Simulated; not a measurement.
**1T-SnO2 bilayer (AA) in a perpendicular field**

Aim: how the 1T-SnO2 bilayer (AA) screens a field along its normal, and what the field does to its bands. A positive field points along +c.

Program: an electronic-structure code. Level of theory: plane-wave DFT, PBE-D3(BJ), built-in PAW, in the first sound run; inputs show where later runs differ. Results are calculated unless marked as measured.

## 1. Set-up

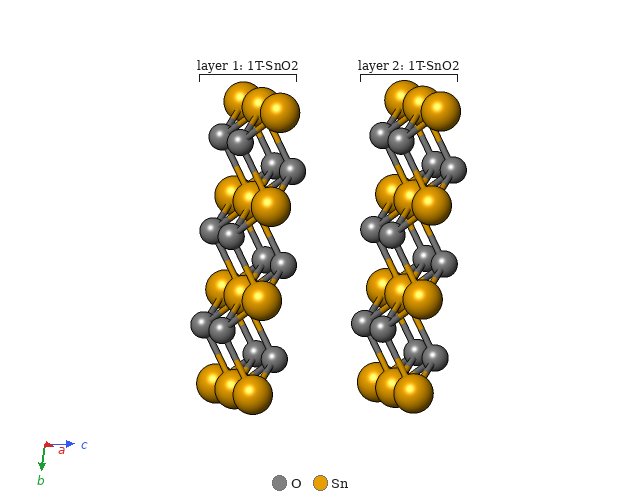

The cell as given, from the side, with the c axis across the page (oxygen grey, tin orange). 2×3×1 cells are drawn. Some periodic images of atoms are drawn too.

The cell holds 6 atoms: 4 O and 2 Sn. Cell: a = 3.220 Å, b = 3.220 Å, c = 43.978 Å, α = 90.0°, β = 90.0°, γ = 120.0°. Regions: layer 1: 1T-SnO2, 3 atoms (2 O and 1 Sn); layer 2: 1T-SnO2, 3 atoms (2 O and 1 Sn). Vacuum lies along c.

## 2. Relaxing the slab

The starting cell is a guess, so the in-plane lattice and the atoms are relaxed first, with the slab cut off from its images along the normal.

input.yaml

```yaml
crystal:
  lattice:
    - [3.22, 0.0, 0.0]
    - [-1.61, 2.7886018002, 0.0]
    - [0.0, 0.0, 43.9777087653]
  atoms:
    - { symbol: O, position: [0.6666666667, 0.3333333333, 0.4263523618] }
    - { symbol: Sn, position: [0.0, 0.0, 0.4466905562] }
    - { symbol: O, position: [0.3333333333, 0.6666666667, 0.4670287507] }
    - { symbol: O, position: [0.6666666667, 0.3333333333, 0.5329712493] }
    - { symbol: Sn, position: [0.0, 0.0, 0.5533094438] }
    - { symbol: O, position: [0.3333333333, 0.6666666667, 0.5736476382] }
  periodic: [true, true, false]
kpoints:
  mp_grid: { grid: [12, 12, 1] }
hamiltonian:
  xc: pbe
  dispersion: d3bj
scf:
  occupations: { method: fermi_dirac, width: 0.05 }
  convergence: { dr2_threshold: 1.0e-09 }
relax:
  f_tol: 0.004
  max_steps: 90
  cell: {}
output:
  write_potential: true
  write_density: true
  volumetric_format: npy
```

The run is started by

```bash
> dft run input.yaml --threads 4 --pin off --max-ram 6144MiB --backend cpu --events-out ev --progress --plain --runs-dir out
```

Numbers of over 12 decimals in the logs are rounded to 6 here.

The log of the run:

```text
Warning: relax.cell: scf.convergence.dr2_threshold = 1e-9 eV is looser than the 2.20982358759e-10 eV advised for a relaxation that steers and ends on the stress (1e-10 eV for each atom of the cell: 6, times the square of relax.cell.stress_2d_tol = 0.05 N/m over 16.5 Å (the atoms' height at the walk's start and 5 Å past either face), 3.034e-2 GPa, over a crystal's default 0.05). What an SCF threshold leaves in a stress goes as its square root, and in the free energy as the threshold itself, and one threshold admits the most on a small cell: [figures from the program's tests cut] Set scf.convergence.dr2_threshold to 2.20982358759e-10 eV or tighter. [rest of the remark cut]
Engine: dft, x86_64-unknown-linux-gnu
Pseudopotentials: kind: paw
Pseudopotential: O, paw, valence charge 6, recommended cutoff 420 eV (normal), O.paw
Pseudopotential: Sn, paw, valence charge 14, recommended cutoff 420 eV (normal), Sn.paw
Functional definition: PBE
  parameter kappa = 0.804
  parameter beta = 0.066725
  exchange = pbe_x(kappa = kappa, mu = beta*pi^2/3)
  correlation = pbe_c(beta = beta)
Crystal: 6 atoms, lattice volume = 394.889 Å³
Basis set: ecut = 420 eV, 7851 PW (Γ), exchange–correlation on 48×48×600 points (8 copies of the dense FFT grid, shifted against one another)
Bands: 32, of which v1, the nominal top of the filled ones, is band 26 counted from 1 (25 counted from 0)
Symmetry: 12 space group operations
Space group: P-3m1 (ITA 164), of the structure as read, at distance tolerance 7.3e-5 Å
k-points: 19 of 144
Non-local potential: O, projectors of the file, l = 0: 2, l = 1: 2, l = 2: 1
Non-local potential: Sn, projectors of the file, l = 0: 2, l = 1: 2, l = 2: 2, l = 3: 2
PAW form: soft (Blöchl's): semilocal exchange-correlation on the pseudo side does not see the compensation charge
PAW one-centre angular grid: O, 110 points (default); XC on 64 Gauss nodes
PAW one-centre angular grid: Sn, 590 points (default); XC on 64 Gauss nodes
Initial density: superposition of atomic densities (neutral atoms: chi_scale 0, normalization atom), corrected by the library's trained network
Initial wavefunctions: pseudopotential atomic-orbital guess
Functional: x = pbe(κ = 0.804, μ = 0.219515), c = pbe(β = 0.066725)
SCF iter   1: F=—  HF=-14317.509807 eV  |F-HF|=—  |Δ(HF+E_count)|=         —  Δρ=9.27e-4  dr2=2.02e-3  ethr=1.77e-3  ⟨swp⟩=12.7  Hψ=4463  notcnv=0
preconditioner: auto → Resta (q_TF=auto, 1.946 Å⁻¹)  ε∞=1.5  [insulator: Δε(μ)=2.493 eV  Ē_g=18.790 eV  σ=0.050 eV  W_gap=1.00  n_scr=26 (ndim 8)  ℏωp=13.5 eV  f_vac=0.784  D(μ)=0.00/eV (n_scr^D=0)  ε∞_Penn≈1.5  vacuum switching on, ρ_ref=2.6e-2 e/Å³]
SCF iter   2: F=—  HF=-14317.511819 eV  |F-HF|=—  |Δ(HF+E_count)|=   2.01e-3  Δρ=4.40e-4  dr2=3.89e-4  ethr=3.88e-6  ⟨swp⟩=4.4  Hψ=2126  notcnv=0  defer=36
SCF iter   3: F=—  HF=-14317.512369 eV  |F-HF|=—  |Δ(HF+E_count)|=   5.50e-4  Δρ=3.43e-4  dr2=5.04e-4  ethr=7.48e-7  ⟨swp⟩=4.0  Hψ=1545  notcnv=0  defer=36
SCF iter   4: F=—  HF=-14317.512312 eV  |F-HF|=—  |Δ(HF+E_count)|=   5.65e-5  Δρ=8.30e-5  dr2=2.68e-5  ethr=7.48e-7  ⟨swp⟩=3.5  Hψ=1053  notcnv=0  defer=36
SCF iter   5: F=—  HF=-14317.512249 eV  |F-HF|=—  |Δ(HF+E_count)|=   6.34e-5  Δρ=3.49e-5  dr2=3.01e-6  ethr=5.14e-8  ⟨swp⟩=3.7  Hψ=1423  notcnv=0  defer=36
SCF iter   6: F=—  HF=-14317.512121 eV  |F-HF|=—  |Δ(HF+E_count)|=   1.28e-4  Δρ=8.45e-6  dr2=2.40e-7  ethr=5.78e-9  ⟨swp⟩=3.8  Hψ=1423  notcnv=0  defer=36
SCF iter   7: F=—  HF=-14317.512121 eV  |F-HF|=—  |Δ(HF+E_count)|=   7.34e-9  Δρ=4.04e-6  dr2=4.32e-8  ethr=4.61e-10  ⟨swp⟩=3.4  Hψ=1310  notcnv=0  defer=36
SCF iter   8: F=—  HF=-14317.512121 eV  |F-HF|=—  |Δ(HF+E_count)|=   1.93e-7  Δρ=4.93e-7  dr2=1.10e-9  ethr=8.30e-11  ⟨swp⟩=2.9  Hψ=1293  notcnv=0  defer=36
SCF iter   9: F=-14317.512121 eV  HF=-14317.512121 eV  |F-HF|=1.86e-10  |Δ(HF+E_count)|=   3.99e-9  Δρ=2.27e-7  dr2=1.82e-10  ethr=1.92e-12  ⟨swp⟩=13.5  Hψ=5579  notcnv=0
SCF 1 converged in 9 iterations: F = -14317.512121 eV  dr2 = 1.82e-10
  greatest PAW one-centre occupation: 0.996 electrons in one spin orbital (limit 2), on the Sn atom at site 4 (counted from 0), in its partial waves of l = 2
relax step   1: F+E_penalty+E_count = -14317.51212085 eV  Δ(F+E_penalty+E_count) = +0.000e0 eV  max|allowed force component| = 1.710e0 eV/Å  Δτ_max = 0.0000 Å  P = +9.630 N/m  Ω = 394.889 Å³  fix = [c, alpha, beta]  reactions: c +0.000 N/m  (9 SCF iters, accepted)
Crystal: 6 atoms, lattice volume = 387.274 Å³
Basis set: ecut = 420 eV, 7647 PW (Γ), exchange–correlation on 48×48×600 points (8 copies of the dense FFT grid, shifted against one another)
Initial density: handed on by an earlier stage of this run
Initial wavefunctions: those handed on with the density
iter 1 solved again at ethr=8.63e-4 eV; its pass at ethr=3.10e-3 eV (dr2=4.49e-1 eV) is discarded
SCF iter   1: F=—  HF=-14318.061546 eV  |F-HF|=—  |Δ(HF+E_count)|=         —  Δρ=1.20e-2  dr2=4.52e-1  ethr=8.63e-4  ⟨swp⟩=2.2  Hψ=4563  notcnv=0
preconditioner: auto → Resta (q_TF=auto, 1.952 Å⁻¹)  ε∞=1.5  [insulator: Δε(μ)=2.466 eV  Ē_g=18.570 eV  σ=0.050 eV  W_gap=1.00  n_scr=26 (ndim 8)  ℏωp=13.6 eV  f_vac=0.784  D(μ)=0.00/eV (n_scr^D=0)  ε∞_Penn≈1.5  vacuum switching on, ρ_ref=2.5e-2 e/Å³]
SCF iter   2: F=—  HF=-14317.904609 eV  |F-HF|=—  |Δ(HF+E_count)|=   1.57e-1  Δρ=4.59e-3  dr2=4.41e-2  ethr=8.63e-4  ⟨swp⟩=4.5  Hψ=1429  notcnv=0  defer=5
SCF iter   3: F=—  HF=-14317.901217 eV  |F-HF|=—  |Δ(HF+E_count)|=   3.39e-3  Δρ=2.23e-3  dr2=1.54e-2  ethr=8.49e-5  ⟨swp⟩=4.8  Hψ=1555  notcnv=0  defer=9
SCF iter   4: F=—  HF=-14317.899526 eV  |F-HF|=—  |Δ(HF+E_count)|=   1.69e-3  Δρ=1.17e-3  dr2=5.27e-3  ethr=2.95e-5  ⟨swp⟩=3.4  Hψ=1282  notcnv=0  defer=15
SCF iter   5: F=—  HF=-14317.898955 eV  |F-HF|=—  |Δ(HF+E_count)|=   5.71e-4  Δρ=5.18e-4  dr2=5.04e-4  ethr=1.01e-5  ⟨swp⟩=3.5  Hψ=1129  notcnv=0  defer=13
SCF iter   6: F=—  HF=-14317.898976 eV  |F-HF|=—  |Δ(HF+E_count)|=   2.09e-5  Δρ=1.66e-4  dr2=6.44e-5  ethr=9.70e-7  ⟨swp⟩=3.2  Hψ=1247  notcnv=0  defer=13
SCF iter   7: F=—  HF=-14317.899044 eV  |F-HF|=—  |Δ(HF+E_count)|=   6.85e-5  Δρ=4.01e-5  dr2=3.81e-6  ethr=1.24e-7  ⟨swp⟩=2.9  Hψ=1287  notcnv=0  defer=14
SCF iter   8: F=—  HF=-14317.898914 eV  |F-HF|=—  |Δ(HF+E_count)|=   1.30e-4  Δρ=8.54e-6  dr2=1.37e-7  ethr=7.34e-9  ⟨swp⟩=3.6  Hψ=1421  notcnv=0  defer=14
SCF iter   9: F=—  HF=-14317.898915 eV  |F-HF|=—  |Δ(HF+E_count)|=   1.34e-7  Δρ=2.23e-6  dr2=1.83e-8  ethr=2.64e-10  ⟨swp⟩=3.5  Hψ=1419  notcnv=0  defer=14
[...]
SCF iter   3: F=—  HF=-14317.912607 eV  |F-HF|=—  |Δ(HF+E_count)|=   1.50e-3  Δρ=2.71e-3  dr2=3.82e-2  ethr=6.07e-5  ⟨swp⟩=4.4  Hψ=1539  notcnv=0
SCF iter   4: F=—  HF=-14317.906591 eV  |F-HF|=—  |Δ(HF+E_count)|=   6.02e-3  Δρ=6.99e-4  dr2=1.12e-3  ethr=6.07e-5  ⟨swp⟩=2.8  Hψ=915  notcnv=0  defer=2
SCF iter   5: F=—  HF=-14317.906700 eV  |F-HF|=—  |Δ(HF+E_count)|=   1.09e-4  Δρ=1.61e-4  dr2=8.64e-5  ethr=2.15e-6  ⟨swp⟩=3.7  Hψ=1352  notcnv=0  defer=2
SCF iter   6: F=—  HF=-14317.906661 eV  |F-HF|=—  |Δ(HF+E_count)|=   3.92e-5  Δρ=4.86e-5  dr2=6.08e-6  ethr=1.66e-7  ⟨swp⟩=3.4  Hψ=1350  notcnv=0  defer=2
SCF iter   7: F=—  HF=-14317.906659 eV  |F-HF|=—  |Δ(HF+E_count)|=   1.94e-6  Δρ=1.93e-5  dr2=1.13e-6  ethr=1.17e-8  ⟨swp⟩=3.5  Hψ=1382  notcnv=0  defer=2
SCF iter   8: F=—  HF=-14317.906531 eV  |F-HF|=—  |Δ(HF+E_count)|=   1.28e-4  Δρ=4.93e-6  dr2=4.09e-8  ethr=2.17e-9  ⟨swp⟩=3.5  Hψ=1360  notcnv=0  defer=2
SCF iter   9: F=—  HF=-14317.906531 eV  |F-HF|=—  |Δ(HF+E_count)|=   4.64e-8  Δρ=6.57e-7  dr2=1.41e-9  ethr=7.87e-11  ⟨swp⟩=3.5  Hψ=1430  notcnv=0  defer=2
SCF iter  10: F=-14317.906531 eV  HF=-14317.906531 eV  |F-HF|=4.73e-11  |Δ(HF+E_count)|=   1.14e-9  Δρ=1.57e-7  dr2=7.70e-11  ethr=1.92e-12  ⟨swp⟩=12.8  Hψ=5107  notcnv=0
SCF 3 converged in 10 iterations: F = -14317.906531 eV  dr2 = 7.70e-11
relax step   3: F+E_penalty+E_count = -14317.90653149 eV  Δ(F+E_penalty+E_count) = -7.617e-3 eV  max|allowed force component| = 3.320e-2 eV/Å  Δτ_max = 0.0894 Å  P = -0.107 N/m  Ω = 394.205 Å³  energy of the carried Pulay correction = +6.838e-4 eV  fix = [c, alpha, beta]  reactions: c -0.000 N/m  (10 SCF iters, accepted)
[...]
relax step   4: F+E_penalty+E_count = -14317.90786645 eV  Δ(F+E_penalty+E_count) = -1.335e-3 eV  max|allowed force component| = 1.418e-2 eV/Å  Δτ_max = 0.0519 Å  P = -0.063 N/m  Ω = 394.224 Å³  energy of the carried Pulay correction = +6.653e-4 eV  fix = [c, alpha, beta]  reactions: c -0.000 N/m  (9 SCF iters, accepted)
[...]
relax step   5: F+E_penalty+E_count = -14317.90816425 eV  Δ(F+E_penalty+E_count) = -2.978e-4 eV  max|allowed force component| = 3.085e-2 eV/Å  Δτ_max = 0.0111 Å  P = -0.142 N/m  Ω = 393.876 Å³  energy of the carried Pulay correction = +1.014e-3 eV  fix = [c, alpha, beta]  (8 SCF iters, rejected (line search))
[...]
relax step   6: F+E_penalty+E_count = -14317.90822422 eV  Δ(F+E_penalty+E_count) = -3.578e-4 eV  max|allowed force component| = 9.079e-4 eV/Å  Δτ_max = 0.0054 Å  P = -0.011 N/m  Ω = 393.943 Å³  energy of the carried Pulay correction = +9.462e-4 eV  fix = [c, alpha, beta]  reactions: c -0.000 N/m  (8 SCF iters, accepted)
Initial wavefunctions: pseudopotential atomic-orbital guess (no wavefunctions were taken with the density)
iter 1 solved again at ethr=1.03e-7 eV; its pass at ethr=3.10e-3 eV (dr2=5.36e-5 eV) is discarded
SCF iter   1: F=—  HF=-14317.907462 eV  |F-HF|=—  |Δ(HF+E_count)|=         —  Δρ=9.54e-6  dr2=5.51e-8  ethr=1.03e-7  ⟨swp⟩=7.3  Hψ=7858  notcnv=0
preconditioner: auto → Resta (q_TF=auto, 1.947 Å⁻¹)  ε∞=1.5  [insulator: Δε(μ)=2.331 eV  Ē_g=18.573 eV  σ=0.050 eV  W_gap=1.00  n_scr=26 (ndim 8)  ℏωp=13.5 eV  f_vac=0.782  D(μ)=0.00/eV (n_scr^D=0)  ε∞_Penn≈1.5  vacuum switching on, ρ_ref=2.5e-2 e/Å³]
SCF iter   2: F=—  HF=-14317.907323 eV  |F-HF|=—  |Δ(HF+E_count)|=   1.39e-4  Δρ=4.71e-6  dr2=2.60e-8  ethr=1.06e-10  ⟨swp⟩=5.5  Hψ=2119  notcnv=0
SCF iter   3: F=—  HF=-14317.907323 eV  |F-HF|=—  |Δ(HF+E_count)|=   1.76e-8  Δρ=2.33e-6  dr2=3.77e-9  ethr=5.01e-11  ⟨swp⟩=3.3  Hψ=1039  notcnv=0
SCF iter   4: F=-14317.907323 eV  HF=-14317.907323 eV  |F-HF|=1.11e-10  |Δ(HF+E_count)|=   6.18e-9  Δρ=2.51e-7  dr2=2.32e-10  ethr=1.92e-12  ⟨swp⟩=22.2  Hψ=6276  notcnv=0
SCF 7 converged in 4 iterations: F = -14317.907323 eV  dr2 = 2.32e-10
relax step   7: F+E_penalty+E_count = -14317.90732288 eV  Δ(F+E_penalty+E_count) = +9.013e-4 eV  max|allowed force component| = 9.122e-4 eV/Å  Δτ_max = 0.0000 Å  P = -0.025 N/m  Ω = 393.943 Å³  fix = [c, alpha, beta]  reactions: c -0.000 N/m  stress off target by 2.52e-2 N/m on what of the cell is left free  SCF on the basis re-selected at this cell (its energy is not comparable with the rows above)  (4 SCF iters)
basis re-selected at this cell: Δ(F+E_penalty+E_count) = +9.013e-4 eV, ΔP = -0.014 N/m vs the last step (what re-selecting the basis moved, of the pressure what is left beyond the Pulay correction that the steps carried, after the strain that the cell walked since its last selection, with what the two solves' SCF thresholds leave and, on support functions, any second-order correction that the steps lacked; it is no m [...]
WARN: The output density's exchange-correlation potential varies sharply where the density is thin. Do not read a vacuum level from v_tot or v_xc, or from such a field of the output density. On a cell that repeats whose density bears no net charge and no dipole along the vacuum's axis use v_es (v_loc + v_h of the components); under efield.dipole_correction with no amplitude use v_es + v_field, which holds any externa [...]
SCF converged after 4 iterations
Free energy (F): -14317.907323 eV
Harris-Foulkes:  -14317.907323 eV  (|F-HF|=1.11e-10)
Internal energy: -14317.907323 eV  (E = F + TS)
E sigma→0 (E₀):  -14317.907323 eV
Fermi energy:    -7.015570 eV
--- Per-component energies (eV) ---
  E_band       = -1009.901917
  E_kinetic    = 1076.502789
  E_local      = -226715.117327  (includes V_loc(G=0)·N_el)
  E_nonlocal   = 132.841359
  E_hartree    = 112971.591250
  E_xc         = -1054.364907
  E_vxc        = -562.810891  (∫ρ·V_xc dr)
  E_paw        = -8924.944087  (= ΣΔE_a)
  E_vpaw       = -884.509167  (= ΣTr[D̂ρ^β])
  E_aug_tail   = 0.009646  (compensation charges beyond the density's cutoff)
  E_ewald      = 108196.472964
  E_disp       = -0.899009  (pairwise vdW)
  E_smearing   = -0.000000  (= −TS)
  E_closure    = 0.000000  (closes the sum)
  Σ components = -14317.907323   (vs F -14317.907323, Δ=0.00e0)
--- Forces (eV/Å), atoms counted from 1 ---
  atom   1  O     -0.00000000    -0.00000000    -0.00091224
  atom   2  Sn     0.00000000     0.00000000    -0.00069416
  atom   3  O     -0.00000000     0.00000000    -0.00053619
  atom   4  O     -0.00000000    -0.00000000     0.00053619
  atom   5  Sn     0.00000000    -0.00000000     0.00069416
  atom   6  O      0.00000000     0.00000000     0.00091224
  max |Σ_I F_I| component: 5.54e-17 eV/Å
--- 2D stress c σ (N/m, compression-positive) ---
       -0.025157       0.000000       0.000000
        0.000000      -0.025157       0.000000
        0.000000       0.000000      -0.000000
  P = ½ c Tr σ = -0.0252 N/m
--- Band table (eV; the first three rows and the last of 19) ---
  k-point 0: bands = [... 22 lower, -9.0799, -9.0431, -9.0431, -8.5921, -5.9514, -5.2297, -2.5861, -2.4152, ... 2 higher]
  k-point 1: bands = [... 22 lower, -8.9933, -8.9519, -8.8622, -8.4634, -5.5601, -4.9564, -2.3427, -2.1429, ... 2 higher]
  k-point 2: bands = [... 22 lower, -8.8875, -8.8324, -8.7355, -8.3547, -4.6972, -4.3112, -1.7787, -1.5028, ... 2 higher]
  k-point 18: bands = [... 22 lower, -8.6518, -8.6518, -8.3718, -8.3718, -2.0606, -2.0175, 1.1455, 1.8611, ... 2 higher]
--- Relaxed structure (6 steps of the walk, 5 accepted, 1 SCFs on fresh bases) ---
  F+E_penalty+E_count = -14317.90732288 eV   max|allowed force component| = 9.122e-4 eV/Å   (the final SCF, on the basis selected at the relaxed cell)
  cell:  # Å, volume = 393.9431 Å³
    - [3.216142, 0.0, 0]
    - [-1.608071, 2.785260, 0]
    - [0, 0, 43.9777087653]
  atoms:
    - { symbol: O, position: [0.666667, 0.333333, 0.424370] }
    - { symbol: Sn, position: [0, 0, 0.447445] }
    - { symbol: O, position: [0.333333, 0.666667, 0.470457] }
    - { symbol: O, position: [0.666667, 0.333333, 0.529543] }
    - { symbol: Sn, position: [0, 0, 0.552555] }
    - { symbol: O, position: [0.333333, 0.666667, 0.575630] }
```

Run time: 24 s. Hardware: 4 threads of Intel Xeon Platinum 8559C (Emerald Rapids), shared host; peak memory 0.94 GiB.

Step by step:

```csv
step,energy less that of the first step (eV),largest force component (eV/Å),volume (Å³)
1,0.0000,1.7101,394.89
2,-0.3868,0.0860,387.27
3,-0.3944,0.0332,394.21
4,-0.3957,0.0142,394.22
5,-0.3960,0.0309,393.88
6,-0.3961,0.0009,393.94
7*,-0.3952,0.0009,393.94
```

Relaxation steps marked * repeat the geometry before them on a plane-wave basis chosen anew for their cell, so energy and pressure can jump there. Relaxation step 5 was tried and not accepted.

Forces are held to the 12 operations that the run works with; a distortion that breaks them can't arise in this run.

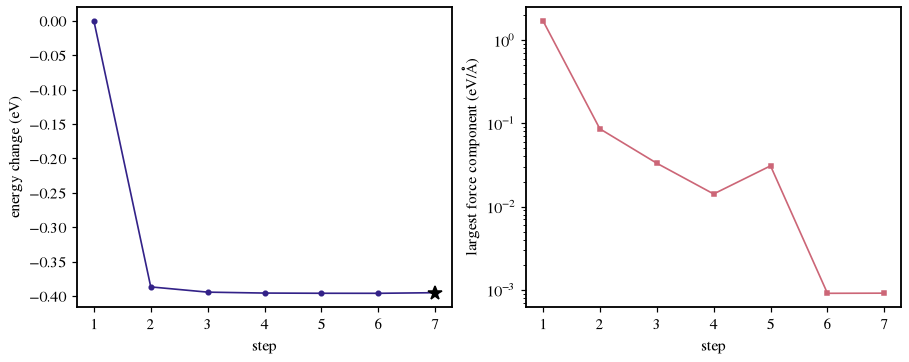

Energy and largest force along the relaxation. Stars mark steps on a basis chosen anew.

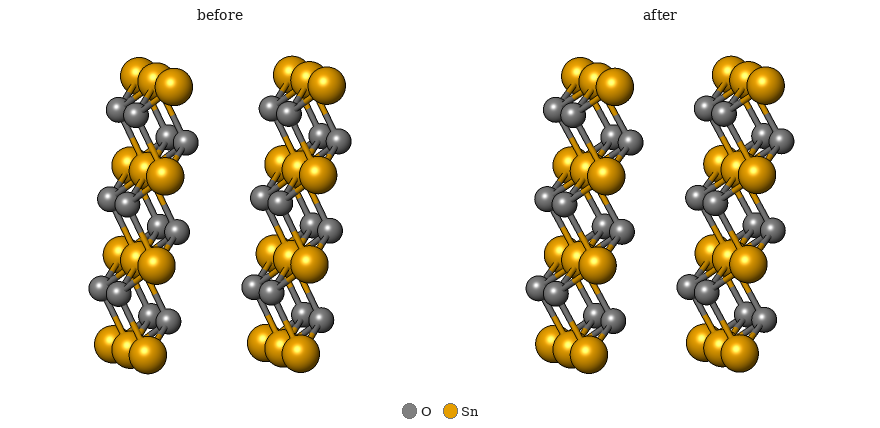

Before and after, at one scale.

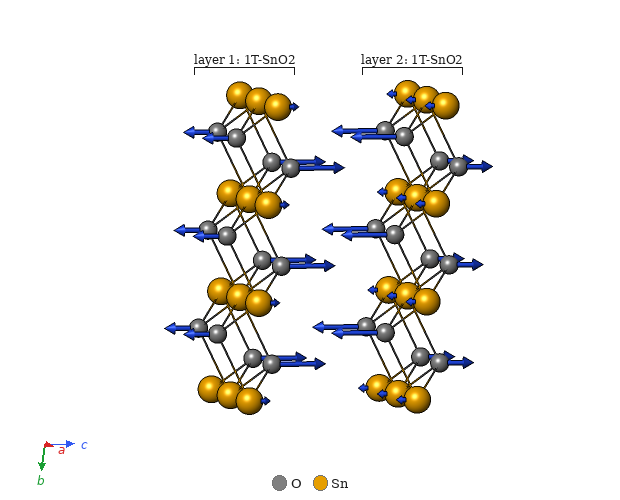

Displacements in the relaxation, exaggerated, measured against the changing cell; the longest in the cell stands for 0.15 Å. 2×3×1 cells are drawn. Some periodic images of atoms are drawn too.

```csv
cell as run,before,after,change
a (Å),3.220,3.216,-0.1 %
b (Å),3.220,3.216,-0.1 %
```

The atoms that moved most (Å, along periodic axes as changes of fractional coordinates times the final cell, across vacuum about the mean position):

```csv
atom,dx,dy,dz,length
O3,0.000,0.000,0.151,0.151
O4,0.000,0.000,-0.151,0.151
O6,0.000,0.000,0.087,0.087
O1,0.000,0.000,-0.087,0.087
Sn5,0.000,0.000,-0.033,0.033
Sn2,0.000,0.000,0.033,0.033
```

The relaxed structure:

```xyz
6
Lattice="3.2161 0.0000 0.0000 -1.6081 2.7853 0.0000 0.0000 0.0000 43.9777" Properties=species:S:1:pos:R:3
O     1.6081    0.9284   18.6628
Sn    0.0000    0.0000   19.6776
O     0.0000    1.8568   20.6896
O     1.6081    0.9284   23.2881
Sn    0.0000    0.0000   24.3001
O     0.0000    1.8568   25.3149
```

This step gave:

```yaml
gap_on_the_k_mesh: 2.331 eV
```

The lattice constant a goes from 3.220 to 3.216 Å.

(Part 1 of 3 ends here.)

[Logs are printed without paths, hosts, clocks, repeated set-up lines and the standing remarks that a program may print on its own settings, such as how far it seeks lower states.]

[Hosts, paths, dates, database ids (printed as entryN), source tags and the programs' standing remarks are cut or masked in the printed files.]

[Maps of the electrostatic potential energy from the program leave out the sawtooth potential of an applied field or a dipole correction, so their vacuum need not be flat; planar profiles and work functions include it.]
